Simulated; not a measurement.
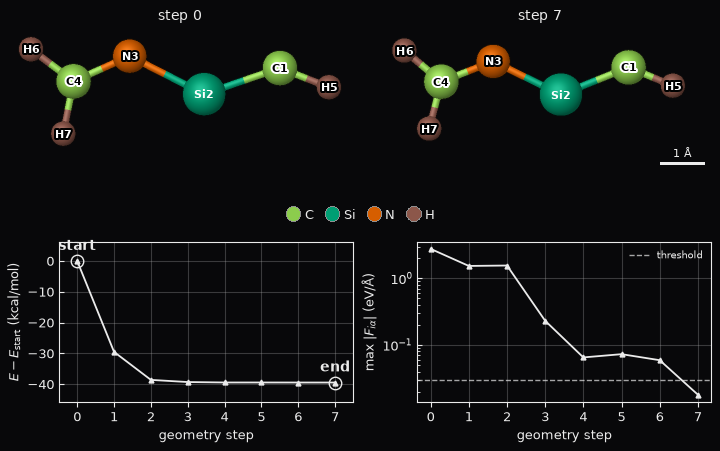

First and last geometry of a relaxation of C₂H₃NSi, with the history of the run. The picture is a ball-and-stick view, seen face on.



Level of theory: RKS PBE-D4/def2-SVP.

Input file:
```yaml
crystal:
  periodic: [false, false, false]
  atoms:
    - {symbol: C, position_ang: [-2.359159, -0.461816, -1.444104]}
    - {symbol: Si, position_ang: [-1.005557, 0.178021, -0.372191]}
    - {symbol: N, position_ang: [0.756160, -0.453417, 0.073216]}
    - {symbol: C, position_ang: [1.719252, 0.136572, 0.922693]}
    - {symbol: H, position_ang: [-3.478574, -0.161907, -1.792939]}
    - {symbol: H, position_ang: [2.795600, -0.428815, 1.078449]}
    - {symbol: H, position_ang: [1.572277, 1.191362, 1.534875]}
basis:
  gaussian: {orbitals: def2-SVP}
hamiltonian: {xc: pbe, dispersion: d4}
relax: {f_tol: 0.03, max_steps: 250}
```

Run as
```bash
dft run in.yaml --threads 2 --pin off --events-out ev --progress --plain --max-ram 4352MiB
```

Q: What do the curves and the structures tell?

A: It converged. H5 moves most after the best rigid fit: 0.37 Å. By element the largest moves are H 0.37 Å, C 0.26 Å, N 0.15 Å, Si 0.07 Å. Near-neighbour distances that change, for instance: Si2–N3 1.924 → 1.736 Å, C1–Si2 1.841 → 1.675 Å, N3–C4 1.413 → 1.278 Å, C4–H7 1.228 → 1.116 Å. Among the angles between lasting bonds that change: Si2–C1–H5 139.6° → 135.6°, Si2–N3–C4 128.8° → 132.6°. The energy falls by 39.4 kcal/mol in 7 geometry steps. The largest force component goes from 2.8 to 0.018 eV/Å.

```
step  E − E(0), kcal/mol  largest force component, eV/Å
   0                0.00                         2.7662
   1              -29.48                         1.5339
   2              -38.56                         1.5565
   3              -39.26                         0.2305
   4              -39.40                         0.0651
   5              -39.40                         0.0728
   6              -39.41                         0.0592
   7              -39.42                         0.0180
```

A run of the calculation behind this (7 atoms in its input) took 15 s of wall time on 2 threads of Intel Xeon Platinum 8175M. The host was shared with other jobs. The program was a development build.
